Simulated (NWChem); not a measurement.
## NMR shielding calculation, with input and output: C₂H₇AlS (part 1 of 2)

- system: C₂H₇AlS
- method: PW91/6-311+G**, RKS (NWChem 7.3.0)

The geometry comes from this level: GFN2-xTB.

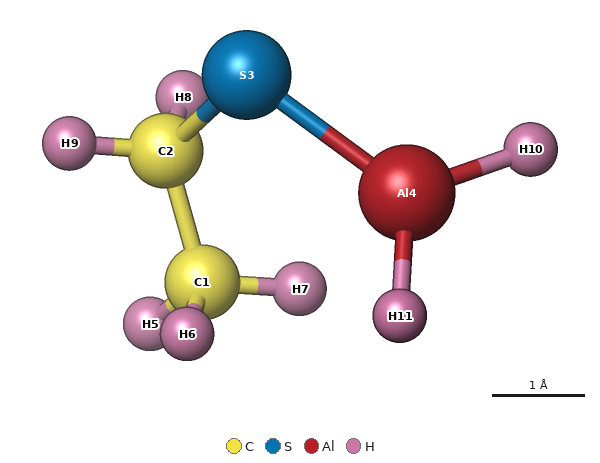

**Figure 1.** The structure as given in the input (ball-and-stick view, seen at a tilt; atoms are numbered from 1 in the order of the input). Sticks mark near contacts. Bond lengths as drawn: Al–H 1.54 Å, Al–S 2.19 Å, C–C 1.51 Å, C–H 1.09 to 1.10 Å and C–S 1.85 Å.

Input file
```
start mol
title "C2H7AlS"
memory 2200 mb

geometry noautosym nocenter noautoz
   load format xyz mol.xyz
end

basis spherical bse
   * library 6-311+G**
end

dft
   xc xperdew91 perdew91
   grid fine
   convergence energy 1e-06
   mulliken
   noprint "final vectors analysis"
end

property
   shielding
end

task dft property
```

File mol.xyz
```
11
C2H7AlS
C     -0.896570     0.689340    -0.199840
C      0.412850     1.179080     0.378770
S      1.478020    -0.189530     1.027360
Al     0.654370    -1.881990    -0.094710
H     -1.502630     1.530070    -0.535900
H     -1.457770     0.123380     0.546280
H     -0.713190     0.031250    -1.060970
H      0.999790     1.719360    -0.362250
H      0.241280     1.830370     1.234680
H      1.431480    -2.464430    -1.289960
H     -0.647630    -2.566900     0.356540
```

Command:
```bash
nwchem mol.nw > mol.out
```

Output
```
Northwest Computational Chemistry Package (NWChem) 7.3.0
             --------------------------------------------------------

           Job information
           ---------------

    nwchem branch   = 7.3.0
    use scalapack   = T
    input           = mol.nw
    prefix          = mol.
    data base       = ./mol.db
    status          = startup
    nproc           =        1

           Memory information
           ------------------

    heap     =     72089596 doubles =      550.0 Mbytes
    stack    =     72089601 doubles =      550.0 Mbytes
    global   =    144179200 doubles =     1100.0 Mbytes (distinct from heap & stack)
    total    =    288358397 doubles =     2200.0 Mbytes
    verify   = yes
    hardfail = no

           Directory information
           ---------------------

  0 permanent = .
  0 scratch   = .

                                NWChem Input Module
                                -------------------

                                      C2H7AlS
                                      -------

 Scaling coordinates for geometry "geometry" by  1.889725989
 (inverse scale =  0.529177249)

                             Geometry "geometry" -> ""
                             -------------------------

 Output coordinates in angstroms (scale by  1.889725989 to convert to a.u.)

  No.       Tag          Charge          X              Y              Z
 ---- ---------------- ---------- -------------- -------------- --------------
    1 C                    6.0000    -0.89657000     0.68934000    -0.19984000
    2 C                    6.0000     0.41285000     1.17908000     0.37877000
    3 S                   16.0000     1.47802000    -0.18953000     1.02736000
    4 Al                  13.0000     0.65437000    -1.88199000    -0.09471000
    5 H                    1.0000    -1.50263000     1.53007000    -0.53590000
    6 H                    1.0000    -1.45777000     0.12338000     0.54628000
    7 H                    1.0000    -0.71319000     0.03125000    -1.06097000
    8 H                    1.0000     0.99979000     1.71936000    -0.36225000
    9 H                    1.0000     0.24128000     1.83037000     1.23468000
   10 H                    1.0000     1.43148000    -2.46443000    -1.28996000
   11 H                    1.0000    -0.64763000    -2.56690000     0.35654000

      Atomic Mass
      -----------

      C                 12.000000
      S                 31.972070
      Al                26.981540
      H                  1.007825

 Effective nuclear repulsion energy (a.u.)     203.8922540556

            Nuclear Dipole moment (a.u.)
            ----------------------------
        X                 Y               Z
 ---------------- ---------------- ----------------
    52.1642607504   -30.3957323003    28.6643653496

            XYZ format geometry
            -------------------
    11
 geometry
 C                    -0.89657000     0.68934000    -0.19984000
 C                     0.41285000     1.17908000     0.37877000
 S                     1.47802000    -0.18953000     1.02736000
 Al                    0.65437000    -1.88199000    -0.09471000
 H                    -1.50263000     1.53007000    -0.53590000
 H                    -1.45777000     0.12338000     0.54628000
 H                    -0.71319000     0.03125000    -1.06097000
 H                     0.99979000     1.71936000    -0.36225000
 H                     0.24128000     1.83037000     1.23468000
 H                     1.43148000    -2.46443000    -1.28996000
 H                    -0.64763000    -2.56690000     0.35654000

 ==============================================================================
                                internuclear distances
 ------------------------------------------------------------------------------
       center one      |      center two      | atomic units |  angstroms
 ------------------------------------------------------------------------------
    2 C                |   1 C                |     2.85918  |     1.51302
    3 S                |   2 C                |     3.49898  |     1.85158
    4 Al               |   3 S                |     4.14098  |     2.19131
    5 H                |   1 C                |     2.05891  |     1.08953
    6 H                |   1 C                |     2.06314  |     1.09177
    7 H                |   1 C                |     2.07720  |     1.09921
    8 H                |   2 C                |     2.05756  |     1.08881
    9 H                |   2 C                |     2.05815  |     1.08913
   10 H                |   4 Al               |     2.91028  |     1.54005
   11 H                |   4 Al               |     2.90793  |     1.53881
 ------------------------------------------------------------------------------
                         number of included internuclear distances:         10
 ==============================================================================

 ==============================================================================
                                 internuclear angles
 ------------------------------------------------------------------------------
        center 1       |       center 2       |       center 3       |  degrees
 ------------------------------------------------------------------------------
    2 C                |   1 C                |   5 H                |   110.46
    2 C                |   1 C                |   6 H                |   110.57
    2 C                |   1 C                |   7 H                |   110.43
    5 H                |   1 C                |   6 H                |   108.96
    5 H                |   1 C                |   7 H                |   108.25
    6 H                |   1 C                |   7 H                |   108.11
    1 C                |   2 C                |   3 S                |   113.11
    1 C                |   2 C                |   8 H                |   111.52
    1 C                |   2 C                |   9 H                |   110.96
    3 S                |   2 C                |   8 H                |   107.16
    3 S                |   2 C                |   9 H                |   104.91
    8 H                |   2 C                |   9 H                |   108.85
    2 C                |   3 S                |   4 Al               |   100.10
    3 S                |   4 Al               |  10 H                |   119.99
    3 S                |   4 Al               |  11 H                |   120.77
   10 H                |   4 Al               |  11 H                |   119.09
 ------------------------------------------------------------------------------
                            number of included internuclear angles:         16
 ==============================================================================

 Summary of "ao basis" -> "" (spherical)
 ------------------------------------------------------------------------------
       Tag                 Description            Shells   Functions and Types
 ---------------- ------------------------------  ------  ---------------------
 *                         6-311+G**                  on all atoms

  perdew91 is a nonlocal functional; adding pw91lda local functional.
                              NWChem Property Module
                              ----------------------

                                      C2H7AlS

  itol2e modified to match energy
  convergence criterion.

                                 NWChem DFT Module
                                 -----------------

                                      C2H7AlS

                      Basis "ao basis" -> "ao basis" (spherical)
                      -----
  [basis functions not shown]

 Summary of "ao basis" -> "ao basis" (spherical)
 ------------------------------------------------------------------------------
       Tag                 Description            Shells   Functions and Types
 ---------------- ------------------------------  ------  ---------------------
 C                         6-311+G**                10       22   5s4p1d
 S                         6-311+G**                14       30   7s6p1d
 Al                        6-311+G**                14       30   7s6p1d
 H                         6-311+G**                 4        6   3s1p

 Summary of "ao basis" -> "ao basis" (spherical)
 ------------------------------------------------------------------------------
       Tag                 Description            Shells   Functions and Types
 ---------------- ------------------------------  ------  ---------------------
 C                         6-311+G**                10       22   5s4p1d
 S                         6-311+G**                14       30   7s6p1d
 Al                        6-311+G**                14       30   7s6p1d
 H                         6-311+G**                 4        6   3s1p

  Caching 1-el integrals
  itol2e modified to match energy
  convergence criterion.

            General Information
            -------------------
          SCF calculation type: DFT
          Wavefunction type:  closed shell.
          No. of atoms     :    11
          No. of electrons :    48
           Alpha electrons :    24
            Beta electrons :    24
          Charge           :     0
          Spin multiplicity:     1
          Use of symmetry is: off; symmetry adaption is: off
          Maximum number of iterations:  50
          AO basis - number of functions:   146
                     number of shells:    76
          Convergence on energy requested:  1.00D-07
          Convergence on density requested:  1.00D-05
          Convergence on gradient requested:  5.00D-04

              XC Information
              --------------
                 Perdew 1991   Exchange Functional  1.000
                Perdew 1991 Correlation Functional  1.000 non-local
            Perdew 1991 LDA Correlation Functional  1.000 local

             Grid Information
             ----------------
          Grid used for XC integration:  fine
          Radial quadrature: Mura-Knowles
          Angular quadrature: Lebedev.
          Tag              B.-S. Rad. Rad. Pts. Rad. Cut. Ang. Pts.
          ---              ---------- --------- --------- ---------
          C                   0.70       70          14.0       590
          S                   1.00      123          13.0       770
          Al                  1.25      123          13.0       770
          H                   0.35       60          14.0       590
          Grid pruning is: on
          Number of quadrature shells:   806
          Spatial weights used:  Erf1

          Convergence Information
          -----------------------
          Convergence aids based upon iterative change in
          total energy or number of iterations.
          Levelshifting, if invoked, occurs when the
          HOMO/LUMO gap drops below (HL_TOL):  1.00D-02
          DIIS, if invoked, will attempt to extrapolate
          using up to (NFOCK): 10 stored Fock matrices.

                    Damping( 0%)  Levelshifting(0.5)       DIIS
                  --------------- ------------------- ---------------
          dE  on:    start            ASAP                start
          dE off:    2 iters         50 iters            50 iters

      Screening Tolerance Information
      -------------------------------
          Density screening/tol_rho:  1.00D-11
          AO Gaussian exp screening on grid/accAOfunc:  16
          CD Gaussian exp screening on grid/accCDfunc:  20
          XC Gaussian exp screening on grid/accXCfunc:  20
          Schwarz screening/accCoul:  1.00D-08

      Superposition of Atomic Density Guess
      -------------------------------------

 Sum of atomic energies:        -718.19165189

      Non-variational initial energy
      ------------------------------

 Total energy =    -720.132331
 1-e energy   =   -1395.644773
 2-e energy   =     471.620188
 HOMO         =      -0.292220
 LUMO         =      -0.033613

   Time after variat. SCF:      0.9

     ---------------------------------------------
      Total Density - Mulliken Population Analysis
     ---------------------------------------------

    Atom       Charge   Shell Charges
 -----------   ------   -------------------------------------------------------
    1 C    6     6.61   1.10  0.89  0.59  0.80  1.57  0.52  1.01  0.06  0.01  0.04
    2 C    6     6.37   1.10  0.89  0.53  0.78  1.46  0.53  0.99  0.05 -0.03  0.06
    3 S   16    16.38   0.78  1.19  0.95  1.04  1.08  0.85  1.85  4.05  1.02  2.89  0.83 -0.11 -0.08  0.03
    4 Al  13    12.26   0.79  1.18  0.99  1.00  0.79  0.34  2.11  3.82  0.43  0.57  0.05  0.11 -0.04  0.11
    5 H    1     0.78   0.24  0.43  0.09  0.02
    6 H    1     0.78   0.24  0.43  0.09  0.02
    7 H    1     0.81   0.24  0.45  0.11  0.02
    8 H    1     0.78   0.25  0.43  0.08  0.02
    9 H    1     0.78   0.25  0.43  0.08  0.02
   10 H    1     1.22   0.23  0.62  0.36  0.01
   11 H    1     1.22   0.24  0.62  0.37  0.01
   Time prior to 1st pass:      0.9

 Grid_pts file          = ./mol.gridpts.0
 Record size in doubles =  12289        No. of grid_pts per rec  =   3070
 Max. records in memory =    224        Max. recs in file   = *********

 Grid integrated density:      47.999986579653
 Requested integration accuracy:   0.10E-06
```

The NWChem run behind this (11 atoms in its input) took 2.5 min of wall time on one thread of Intel Xeon Platinum 8488C (Sapphire Rapids). The host was shared with other jobs, which can slow a run.
